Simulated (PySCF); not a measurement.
# Polarizability calculation, with input and output: C2H3NO

The run: polarizability calculation of C2H3NO (Nitrosoethylene), SMILES C=CN=O. Method and program: HF/def2-SVP, RHF (PySCF 2.14.0).

The geometry comes from this level: GFN2-xTB.

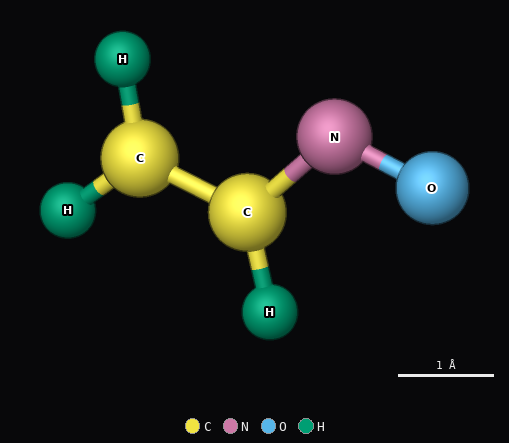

Figure 1. The structure (ball-and-stick view, seen at a tilt). Bond lengths as drawn: C–C 1.33 Å, C–H 1.08 to 1.09 Å, C–N 1.39 Å and N–O 1.22 Å.

The input (job.py):
```python
import numpy
from pyscf import gto
from pyscf.prop.polarizability import rhf

mol = gto.M(
    atom='''
C        0.081500       0.995430      -0.388800
C       -0.094490      -0.113520       0.329820
N        0.130530      -1.337440      -0.299060
O       -0.034450      -2.342590       0.377050
H       -0.070210       1.977120       0.025920
H        0.388770       0.927080      -1.419090
H       -0.401660      -0.106080       1.374160
''',
    charge=0,
    max_memory=1860,
    basis='def2-svp',
    verbose=4,
)

hf = mol.RHF()
hf.conv_tol = 0.001
hf.kernel()

energy = hf.e_tot
print('Final energy', energy)
pol = rhf.Polarizability(hf)
alpha = pol.polarizability()
print('isotropic polarizability %.4f bohr^3' % (numpy.trace(alpha) / 3))
alpha_w = pol.polarizability_with_freq(freq=0.0774)
beta = pol.hyper_polarizability()
```

Machine: 1 thread of Intel Xeon @ 2.70GHz, 189 GiB of memory available, shared host.

Run as:
```bash
OMP_NUM_THREADS=1 python job.py
```

Output:
```
PySCF version 2.14.0

[INPUT] num. atoms = 7
[INPUT] num. electrons = 30
[INPUT] charge = 0
[INPUT] spin (= nelec alpha-beta = 2S) = 0
[INPUT] symmetry False subgroup None
[INPUT] Mole.unit = angstrom
[INPUT] Symbol           X                Y                Z      unit          X                Y                Z       unit  Magmom
[INPUT]  1 C      0.081500000000   0.995430000000  -0.388800000000 AA    0.154012679152   1.881090076176  -0.734725517231 Bohr   0.0
[INPUT]  2 C     -0.094490000000  -0.113520000000   0.329820000000 AA   -0.178560221510  -0.214521709661   0.623269470404 Bohr   0.0
[INPUT]  3 N      0.130530000000  -1.337440000000  -0.299060000000 AA    0.246665951039  -2.527395308038  -0.565141494812 Bohr   0.0
[INPUT]  4 O     -0.034450000000  -2.342590000000   0.377050000000 AA   -0.065101064991  -4.426853522145   0.712521235267 Bohr   0.0
[INPUT]  5 H     -0.070210000000   1.977120000000   0.025920000000 AA   -0.132677671206   3.736215315400   0.048981701149 Bohr   0.0
[INPUT]  6 H      0.388770000000   0.927080000000  -1.419090000000 AA    0.734668825447   1.751927295562  -2.681691446109 Bohr   0.0
[INPUT]  7 H     -0.401660000000  -0.106080000000   1.374160000000 AA   -0.759027395193  -0.200462147294   2.596786051332 Bohr   0.0

nuclear repulsion = 104.890510040759
number of shells = 33
number of NR pGTOs = 117
number of NR cGTOs = 71
basis = def2-svp
ecp = {}

******** <class 'pyscf.scf.hf.RHF'> ********
method = RHF
initial guess = minao
damping factor = 0
level_shift factor = 0
DIIS = <class 'pyscf.scf.diis.CDIIS'>
diis_start_cycle = 1
diis_space = 8
diis_damp = 0
SCF conv_tol = 0.001
SCF conv_tol_grad = None
SCF max_cycles = 50
direct_scf = True
direct_scf_tol = 1e-13
Set gradient conv threshold to 0.0316228
Initial guess from minao.
init E= -207.088752801741
  HOMO = -0.210729758655512  LUMO = -0.0966701550608073  gap/eV = 3.10372
cycle= 1 E= -206.369313643019  delta_E= 0.719  |g|= 0.716  |ddm|= 2.87
  HOMO = -0.319548760493503  LUMO = -0.00596410365463917  gap/eV = 8.53307
cycle= 2 E= -206.43042431995  delta_E= -0.0611  |g|= 0.638  |ddm|= 1.11
  HOMO = -0.396483015947033  LUMO = 0.0274063005733698  gap/eV = 11.53462
cycle= 3 E= -206.507136255818  delta_E= -0.0767  |g|= 0.076  |ddm|= 0.608
  HOMO = -0.399809239103062  LUMO = 0.0516498994594521  gap/eV = 12.28483
cycle= 4 E= -206.510234926123  delta_E= -0.0031  |g|= 0.0262  |ddm|= 0.159
  HOMO = -0.40672342733057  LUMO = 0.0504387779377167  gap/eV = 12.44002
cycle= 5 E= -206.510707554216  delta_E= -0.000473  |g|= 0.0106  |ddm|= 0.0694
  HOMO = -0.407839247354597  LUMO = 0.0519159975155024  gap/eV = 12.51058
```

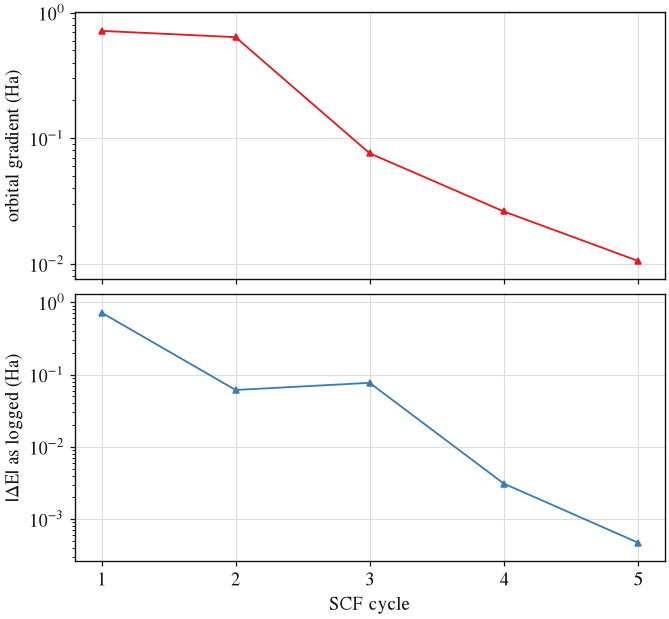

Figure 2. Convergence of the self-consistent field: orbital gradient and size of the energy change against the SCF cycle. The residual falls at every step.

```
Extra cycle  E= -206.510776551384  delta_E= -6.9e-05  |g|= 0.00487  |ddm|= 0.0238
converged SCF energy = -206.510776551384
Final energy -206.510776551384
Isotropic polarizability 32.9489754777
Polarizability anisotropy 33.9505108558
isotropic polarizability 32.9490 bohr^3
```

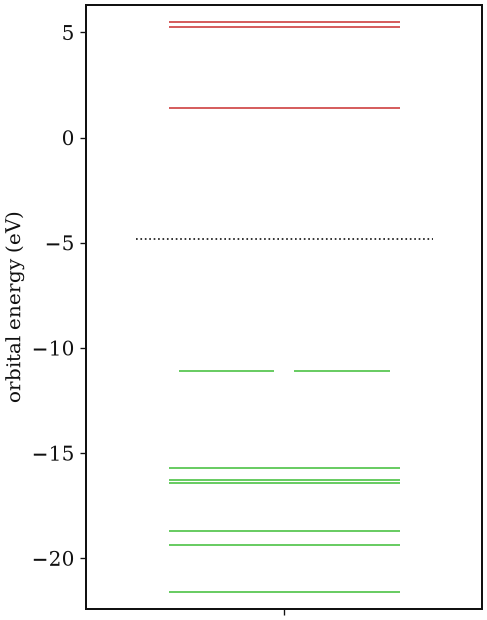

Figure 3. Orbital energies near the frontier; the dotted line parts filled from empty levels, and levels within 0.02 eV of each other stand side by side. Highest filled −11.10 eV, lowest empty 1.41 eV, 12.51 eV apart.

Key numbers:

- outcome: converged
- total energy: −206.510777 hartree
- basis functions: 71
- HOMO: −11.10 eV
- LUMO: 1.41 eV
- dipole moment: 3.70 D
- wall time: 19 s
- peak memory: 0.14 GiB
